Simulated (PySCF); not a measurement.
**NMR shielding calculation of CH$_{6}$AsGeN**

System: CH$_{6}$AsGeN.
Method: GIAO HCTH407/pcSseg-1 NMR shielding, non-relativistic, IEF-PCM benzene (PySCF 2.14.0).

The geometry comes from this level: GFN2-xTB. It belongs to a series of runs on one base structure; here: solvent benzene; HCTH407/pcSseg-1. Figures and captions count atoms from 1; the log counts them from 0 in places.

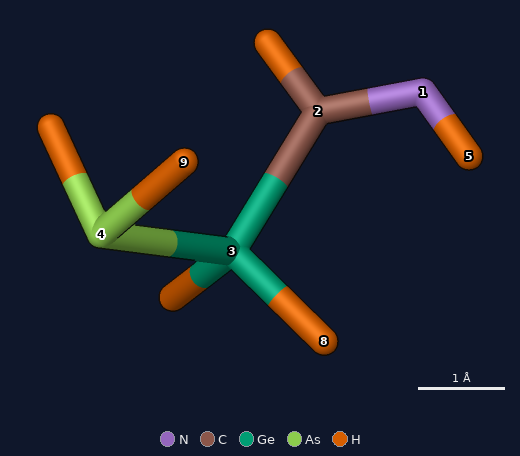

**Figure 1.** The input geometry (stick view, seen at a tilt; atoms are numbered from 1 in the order of the input). Sticks mark near contacts. Bond lengths as drawn: As–Ge 2.40 Å, As–H 1.50 Å, C–Ge 2.00 Å, C–H 1.09 Å, C–N 1.25 Å, Ge–H 1.52 to 1.53 Å and H–N 1.02 Å.

### Input file
```
{"job": {"kind": "nmr", "xc": "HCTH407", "basis": "pcSseg-1", "solvent": "benzene", "pop": true}, "charge": 0, "multiplicity": 1}
N     -1.793607     1.496867    -0.114912
C     -1.187893     0.550894     0.434882
Ge     0.021599    -0.789922    -0.418052
As     2.355821    -0.696735     0.117114
H     -1.651727     1.570075    -1.123850
H     -1.328572     0.465835     1.511694
H     -0.553801    -2.163451    -0.102958
H     -0.224687    -0.655053    -1.917780
H      2.341458     0.802482     0.011796
H      2.030293    -0.576337     1.579539
```

The first line tells a small driver script what to run in PySCF; the rest is the geometry in Å.

Command:
```bash
OMP_NUM_THREADS=1 python <driver script> task.json out
```

### The program's output
```
coarse grid: 39880 points
cycle   1  E = -4411.1483996718  dE = -1.255e+00  |g| = 9.640e-01  |ddm| = 3.000e+00
cycle   2  E = -4410.9743741928  dE =  1.740e-01  |g| = 1.191e+00  |ddm| = 1.529e+00
cycle   3  E = -4411.1558875056  dE = -1.815e-01  |g| = 5.119e-01  |ddm| = 1.416e+00
cycle   4  E = -4411.2119594784  dE = -5.607e-02  |g| = 1.674e-01  |ddm| = 4.113e-01
cycle   5  E = -4411.2169887110  dE = -5.029e-03  |g| = 4.034e-02  |ddm| = 1.463e-01
cycle   6  E = -4411.2173894693  dE = -4.008e-04  |g| = 8.837e-03  |ddm| = 4.786e-02
cycle   7  E = -4411.2174093242  dE = -1.985e-05  |g| = 3.561e-03  |ddm| = 1.359e-02
cycle   8  E = -4411.2174113510  dE = -2.027e-06  |g| = 5.283e-04  |ddm| = 3.868e-03
final grid: 80544 points
cycle   9  E = -4411.2174369689  dE = -1.125e-09  |g| = 8.846e-04  |ddm| = 2.567e-03
cycle  10  E = -4411.2174364655  dE =  5.035e-07  |g| = 1.740e-03  |ddm| = 2.449e-03
cycle  11  E = -4411.2174370985  dE = -6.330e-07  |g| = 3.959e-04  |ddm| = 1.525e-03
cycle  12  E = -4411.2174371333  dE = -3.482e-08  |g| = 4.618e-05  |ddm| = 3.312e-04
cycle  13  E = -4411.2174371338  dE = -5.002e-10  |g| = 7.012e-06  |ddm| = 5.531e-05
```

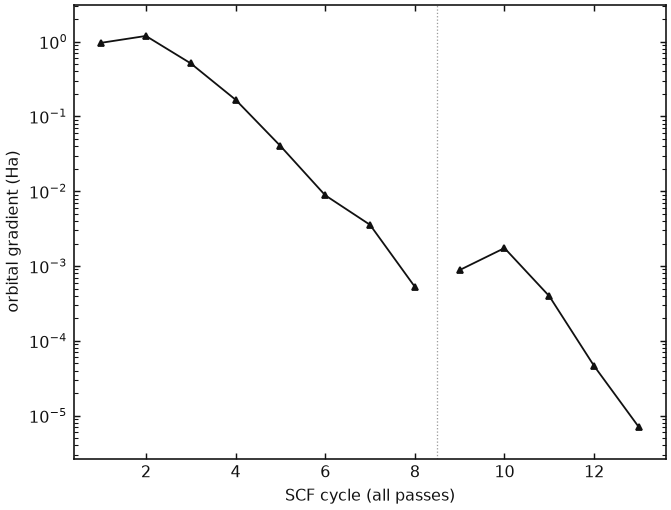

**Figure 2.** Convergence of the self-consistent field: orbital gradient against the SCF cycle. The dotted line marks the change from a coarse to the final integration grid. The first 8 cycles use a coarse grid, the final grid takes over at cycle 9, and the field converges after 13 cycles in all.

```
converged SCF energy = -4411.2174371338

GIAO shielding tensors (ppm)
atom      isotropic    diamagn.    paramagn.     s11        s22        s33       span
  0 N     -134.634     323.432    -458.066   -517.080    -99.882    213.062    730.142
  1 C       -0.495     255.023    -255.518   -110.686     -6.030    115.230    225.916
  2 Ge    1451.840    2757.750   -1305.909   1329.819   1478.973   1546.729    216.910
  3 As    1916.602    2879.525    -962.923   1800.487   1926.641   2022.679    222.191
  4 H       19.387      34.268     -14.882      6.716     24.303     27.141     20.425
  5 H       22.469      30.179      -7.710     17.240     21.338     28.829     11.589
  6 H       27.175      28.889      -1.715     21.476     22.051     37.998     16.523
  7 H       27.834      29.661      -1.827     21.936     23.123     38.442     16.506
  8 H       29.762      29.835      -0.073     22.257     24.951     42.077     19.819
  9 H       29.578      29.598      -0.020     22.145     24.666     41.924     19.778
```

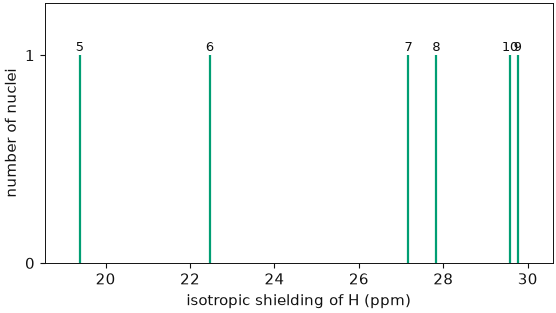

**Figure 3.** Isotropic shieldings of the hydrogen nuclei in this fixed geometry, labelled by atom number; shielding grows to the right, so chemical shift grows to the left. The least shielded is H5 (19.4 ppm), the most shielded H9 (29.8 ppm).

### Results in brief

- outcome: converged
- total energy: −4411.217437 hartree
- HOMO: −5.71 eV
- LUMO: −1.90 eV
- dipole moment: 1.50 D
- isotropic shielding, N: −134.6 ppm
- isotropic shielding, C: −0.5 ppm
- isotropic shielding, Ge: 1451.8 ppm
- isotropic shielding, As: 1916.6 ppm
- isotropic shielding, H: 19.4 to 29.8 ppm
- hardware: 1 CPU thread, shared host
- wall time: 18 s
- peak memory: 0.68 GiB

### Notes

Settings chosen away from the usual ones: solvent benzene; HCTH407/pcSseg-1. Spin–orbit coupling is left out, which matters for the heavy atoms.

Hardware used: one thread of Intel Xeon Platinum 8488C. The machine was shared with other jobs.
